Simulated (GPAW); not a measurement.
# The band structure of CdI₂

A single layer of CdI₂ with a hexagonal cell, 3.4 Å from its lowest to its highest nuclei; a = 4.158 Å in the plane. The bands below were calculated in GPAW with the LDA functional (a plane-wave cutoff of 450 eV). Dots are the computed points. Zero is the top of the valence band.

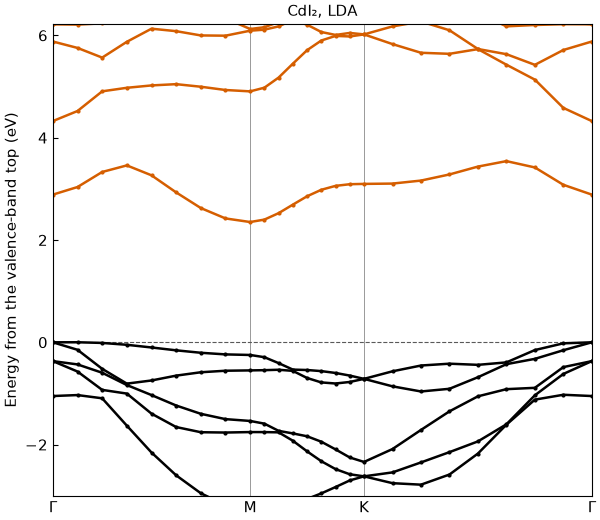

Along this path the valence-band top lies at Γ and the conduction-band bottom at M. That makes an indirect gap of 2.35 eV. Vertical transitions start at 2.60 eV, at M. Gaps from LDA tend to fall short of measured ones, often by a third or more. Spin–orbit coupling is left out.

| point | highest filled (eV) | lowest empty (eV) | difference (eV) |
| --- | --- | --- | --- |
| Γ | 0.00 | 2.89 | 2.89 |
| M | −0.25 | 2.35 | 2.60 |
| K | −0.72 | 3.10 | 3.81 |

Measured cost of this study's runs, whether or not they are used above (GPAW, LDA, CdI2, 3 atoms, cutoff 450 eV), all on 4 MPI ranks of Arm Neoverse V1, shared host:

| run | k-mesh | wall time |
| --- | --- | --- |
| SCF | 9×9×1 | 10 s |
| bands | – | 14 s |

Each time is that of one step. Some steps read the files of earlier runs, which need not all be listed here.
